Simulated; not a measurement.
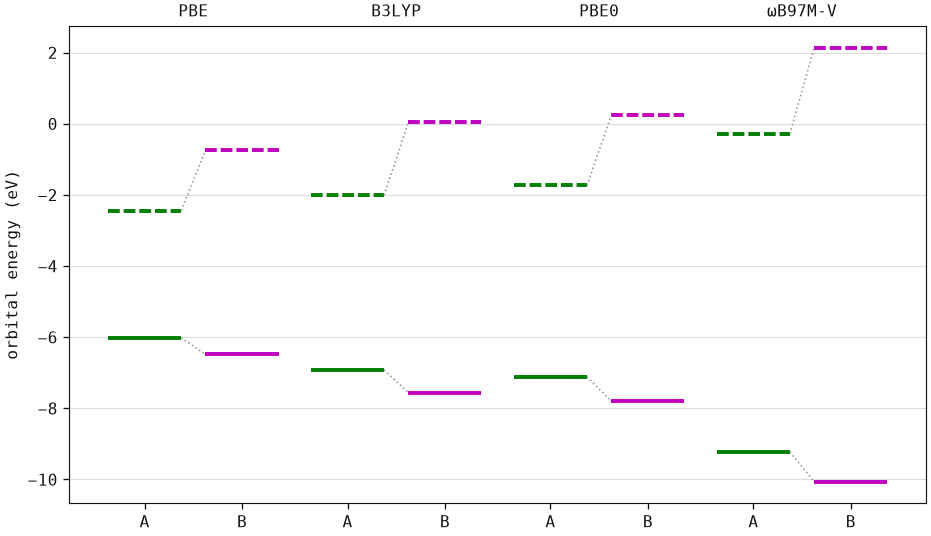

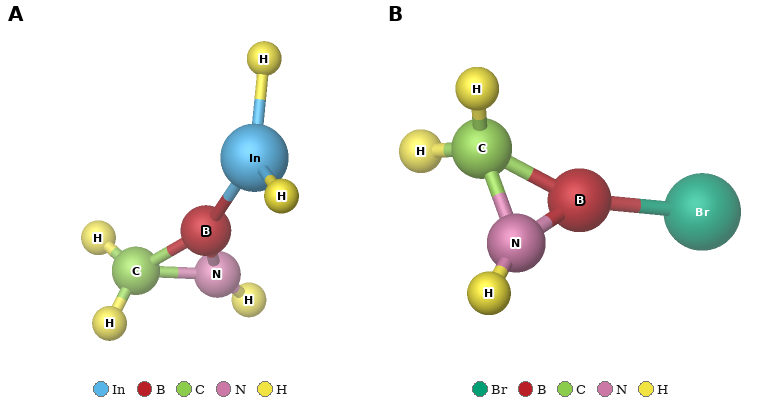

One change: A, CH₅BInN (SMILES [InH2][B]1CN1), becomes B, CH₃BBrN (SMILES BrB1CN1). InH₂ on B is replaced by Br. HOMO (solid) and LUMO (dashed) computed in def2-TZVPP at PBE0-D4/def2-TZVP geometries, both minima by their frequencies, gas phase. Empty levels above zero depend strongly on the basis.

What does the change do to HOMO and LUMO?

Answer. PBE: the HOMO falls by 0.47 eV, the LUMO rises by 1.69 eV, and the separation goes from 3.57 to 5.73 eV. B3LYP: the HOMO falls by 0.63 eV, the LUMO rises by 2.05 eV, and the separation goes from 4.91 to 7.60 eV. PBE0: the HOMO falls by 0.68 eV, the LUMO rises by 1.97 eV, and the separation goes from 5.38 to 8.03 eV. ωB97M-V: the HOMO falls by 0.84 eV, the LUMO rises by 2.43 eV, and the separation goes from 8.94 to 12.20 eV.

Do the functionals agree on the effect?

Answer. They agree on the direction for both levels; the HOMO shift lies between −0.84 and −0.47 eV and the LUMO shift between 1.69 and 2.43 eV, while the separations themselves differ by up to 6.5 eV between functionals.

Note: core potentials past krypton; spin-orbit coupling is left out, and with In it can shift these values.
